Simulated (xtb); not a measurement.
**Run report: CH3BF2O, energy and gradient calculation**

System: CH3BF2O, SMILES COB(F)F.
Method: GFN2-xTB (xtb 6.7.1).

The geometry comes from this level: PBE0-D4/def2-TZVP.

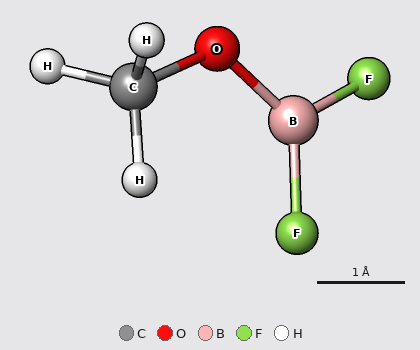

Figure 1. The input geometry (ball-and-stick view, seen at a tilt). Bond lengths as drawn: B–F 1.32 to 1.33 Å, B–O 1.34 Å, C–H 1.09 Å and C–O 1.42 Å.

Key numbers

- outcome: converged
- electrons treated: 30
- total energy: −18.573648 hartree
- dispersion energy: −0.002887 hartree
- basis functions: 23
- largest force: 0.815 eV/Å
- HOMO: −12.77 eV
- LUMO: −5.28 eV
- dipole moment: 2.97 D
- hardware: 1 thread of Intel Xeon (Granite Rapids), 128 GiB of memory available, shared host
- peak memory: 0.068 GiB

The input (coord)
```
$coord angs
    -0.8031000    -0.0944000     0.7140000  C
    -0.2930000    -0.3455000    -0.5837000  O
     0.9300000     0.0384000    -0.9662000  B
     1.3354000    -0.2325000    -2.1934000  F
     1.7687000     0.6864000    -0.1654000  F
    -1.7128000     0.5005000     0.6211000  H
    -1.0503000    -1.0488000     1.1810000  H
    -0.0828000     0.4388000     1.3369000  H
$end
```

Launch command:
```bash
xtb --grad --gfn2 --parallel 1 -- coord | tee run.log
```

Log
```
* xtb version 6.7.1
   ID    Z sym.   atoms
    1    6 C      1
    2    8 O      2
    3    5 B      3
    4    9 F      4, 5
    5    1 H      6-8

           -------------------------------------------------
          |                Calculation Setup                |
           -------------------------------------------------

          program call               : xtb --grad --gfn2 --parallel 1 -- coord
          coordinate file            : coord
          omp threads                :                     1

           -------------------------------------------------
          |                 G F N 2 - x T B                 |
           -------------------------------------------------

      * Hamiltonian:
        H0-scaling (s, p, d)           1.850000    2.230000    2.230000
        zeta-weighting                 0.500000
      * Dispersion:
        s8                             2.700000
        a1                             0.520000
        a2                             5.000000
        s9                             5.000000
      * Repulsion:
        kExp                           1.500000    1.000000
        rExp                           1.000000
      * Coulomb:
        alpha                          2.000000
        third order                    shell-resolved
        anisotropic                    true
        a3                             3.000000
        a5                             4.000000
        cn-shift                       1.200000
        cn-exp                         4.000000
        max-rad                        5.000000

          ...................................................
          :                      SETUP                      :
          :.................................................:
          :  # basis functions                  23          :
          :  # atomic orbitals                  23          :
          :  # shells                           13          :
          :  # electrons                        30          :
          :  max. iterations                   250          :
          :  Hamiltonian                  GFN2-xTB          :
          :  restarted?                      false          :
          :  GBSA solvation                  false          :
          :  PC potential                    false          :
          :  electronic temp.          300.0000000     K    :
          :  accuracy                    1.0000000          :
          :  -> integral cutoff          0.2500000E+02      :
          :  -> integral neglect         0.1000000E-07      :
          :  -> SCF convergence          0.1000000E-05 Eh   :
          :  -> wf. convergence          0.1000000E-03 e    :
          :  Broyden damping             0.4000000          :
          :  net charge                          0          :
          :  unpaired electrons                  0          :
          ...................................................

 iter      E             dE          RMSdq      gap      omega  full diag
   1    -18.5270983 -0.185271E+02  0.774E+00    9.49       0.0  T
   2    -18.6659554 -0.138857E+00  0.468E+00    6.89       1.0  T
   3    -18.6713995 -0.544410E-02  0.194E+00    7.75       1.0  T
   4    -18.6749369 -0.353741E-02  0.490E-01    7.34       1.0  T
   5    -18.6761346 -0.119767E-02  0.291E-01    7.60       1.0  T
   6    -18.6763102 -0.175564E-03  0.546E-02    7.52       1.0  T
   7    -18.6763261 -0.158936E-04  0.113E-02    7.50       3.1  T
   8    -18.6763263 -0.259403E-06  0.522E-03    7.49       6.8  T
   9    -18.6763264 -0.118554E-06  0.302E-03    7.50      11.7  T
  10    -18.6763265 -0.908778E-07  0.761E-04    7.49      46.5  T
  11    -18.6763265 -0.616332E-08  0.980E-05    7.49     360.9  T

   *** convergence criteria satisfied after 11 iterations ***

         #    Occupation            Energy/Eh            Energy/eV
      -------------------------------------------------------------
         1        2.0000           -0.8363929             -22.7594
       ...           ...                  ...                  ...
         9        2.0000           -0.5443612             -14.8128
        10        2.0000           -0.5390741             -14.6690
        11        2.0000           -0.5200518             -14.1513
        12        2.0000           -0.5190927             -14.1252
        13        2.0000           -0.5135440             -13.9742
        14        2.0000           -0.4784944             -13.0205
        15        2.0000           -0.4694244             -12.7737 (HOMO)
        16                         -0.1940030              -5.2791 (LUMO)
        17                          0.0086070               0.2342
        18                          0.1166390               3.1739
        19                          0.1633071               4.4438
        20                          0.1772257               4.8226
       ...                                ...                  ...
        23                          0.5510265              14.9942
      -------------------------------------------------------------
                  HL-Gap            0.2754214 Eh            7.4946 eV
             Fermi-level           -0.3317137 Eh           -9.0264 eV

 SCC (total)                   0 d,  0 h,  0 min,  0.003 sec
 SCC setup                      ...        0 min,  0.000 sec (  2.185%)
 Dispersion                     ...        0 min,  0.000 sec (  0.996%)
 classical contributions        ...        0 min,  0.000 sec (  0.425%)
 integral evaluation            ...        0 min,  0.000 sec ( 17.269%)
 iterations                     ...        0 min,  0.001 sec ( 49.874%)
 molecular gradient             ...        0 min,  0.001 sec ( 26.632%)
 printout                       ...        0 min,  0.000 sec (  2.353%)

         :::::::::::::::::::::::::::::::::::::::::::::::::::::
         ::                     SUMMARY                     ::
         :::::::::::::::::::::::::::::::::::::::::::::::::::::
         :: total energy             -18.573647535248 Eh    ::
         :: gradient norm              0.023015376904 Eh/a0 ::
         :: HOMO-LUMO gap              7.494596550426 eV    ::
         ::.................................................::
         :: SCC energy               -18.676326024372 Eh    ::
         :: -> isotropic ES            0.079340459859 Eh    ::
         :: -> anisotropic ES         -0.001981287805 Eh    ::
         :: -> anisotropic XC         -0.003976478608 Eh    ::
         :: -> dispersion             -0.002887304719 Eh    ::
         :: repulsion energy           0.102678489123 Eh    ::
         :: add. restraining           0.000000000000 Eh    ::
         :: total charge              -0.000000000000 e     ::
         :::::::::::::::::::::::::::::::::::::::::::::::::::::

           -------------------------------------------------
          |                Property Printout                |
           -------------------------------------------------

    * Orbital Energies and Occupations

         #    Occupation            Energy/Eh            Energy/eV
      -------------------------------------------------------------
         1        2.0000           -0.8363929             -22.7594
       ...           ...                  ...                  ...
         3        2.0000           -0.7384390             -20.0939
         4        2.0000           -0.6636372             -18.0585
         5        2.0000           -0.6034912             -16.4218
         6        2.0000           -0.5848078             -15.9134
         7        2.0000           -0.5767398             -15.6939
         8        2.0000           -0.5712190             -15.5437
         9        2.0000           -0.5443612             -14.8128
        10        2.0000           -0.5390741             -14.6690
        11        2.0000           -0.5200518             -14.1513
        12        2.0000           -0.5190927             -14.1252
        13        2.0000           -0.5135440             -13.9742
        14        2.0000           -0.4784944             -13.0205
        15        2.0000           -0.4694244             -12.7737 (HOMO)
        16                         -0.1940030              -5.2791 (LUMO)
        17                          0.0086070               0.2342
        18                          0.1166390               3.1739
        19                          0.1633071               4.4438
        20                          0.1772257               4.8226
        21                          0.2838035               7.7227
        22                          0.4890066              13.3065
        23                          0.5510265              14.9942
      -------------------------------------------------------------
                  HL-Gap            0.2754214 Eh            7.4946 eV
             Fermi-level           -0.3317137 Eh           -9.0264 eV

     #   Z          covCN         q      C6AA      α(0)
     1   6 C        3.641     0.022    20.564     6.521
     2   8 O        1.637    -0.309    19.171     5.910
     3   5 B        2.250     0.624    22.750     9.597
     4   9 F        0.722    -0.265    11.938     4.080
     5   9 F        0.722    -0.286    12.167     4.119
     6   1 H        0.924     0.075     2.032     2.229
     7   1 H        0.924     0.075     2.032     2.229
     8   1 H        0.924     0.064     2.153     2.295

 Mol. C6AA /au·bohr⁶  :        606.441137
 Mol. C8AA /au·bohr⁸  :      13520.956314
 Mol. α(0) /au        :         36.979392

Wiberg/Mayer (AO) data.
largest (>0.10) Wiberg bond orders for each atom

 ---------------------------------------------------------------------------
     #   Z sym  total        # sym  WBO       # sym  WBO       # sym  WBO
 ---------------------------------------------------------------------------
     1   6 C    3.916 --     8 H    0.981     6 H    0.977     7 H    0.977
                             2 O    0.959
     2   8 O    2.333 --     3 B    1.241     1 C    0.959
     3   5 B    3.314 --     2 O    1.241     4 F    1.033     5 F    1.009
     4   9 F    1.144 --     3 B    1.033
     5   9 F    1.118 --     3 B    1.009
     6   1 H    0.994 --     1 C    0.977
     7   1 H    0.994 --     1 C    0.977
     8   1 H    0.996 --     1 C    0.981
 ---------------------------------------------------------------------------

Topologies differ in total number of bonds
Writing topology from bond orders to xtbtopo.mol

molecular dipole:
                 x           y           z       tot (Debye)
 q only:       -0.791      -0.036       0.836
   full:       -0.750       0.004       0.897       2.971
molecular quadrupole (traceless):
                xx          xy          yy          xz          yz          zz
 q only:       -0.811      -1.370       1.680       0.291      -1.187      -0.869
  q+dip:       -0.553      -1.800       3.165       1.191      -2.166      -2.613
   full:       -0.986      -2.237       3.263       0.886      -2.296      -2.277

           -------------------------------------------------
          | TOTAL ENERGY              -18.573647535248 Eh   |
          | GRADIENT NORM               0.023015376904 Eh/α |
          | HOMO-LUMO GAP               7.494596550426 eV   |
           -------------------------------------------------

------------------------------------------------------------------------
------------------------------------------------------------------------
 total:
 *  cpu-time:     0 d,  0 h,  0 min,  0.008 sec
 * ratio c/w:     1.000 speedup
 SCF:
 *  cpu-time:     0 d,  0 h,  0 min,  0.003 sec
 * ratio c/w:     0.999 speedup
```

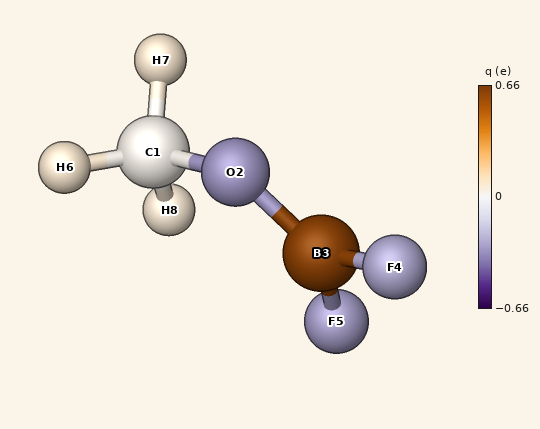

Figure 2. Mulliken charges, as the colour of each atom (ball-and-stick view, seen at a tilt; atoms are numbered from 1 in the order of the input). By element: C +0.02, O −0.31, B +0.62, F −0.29 to −0.27 and H +0.06 to +0.07 e.
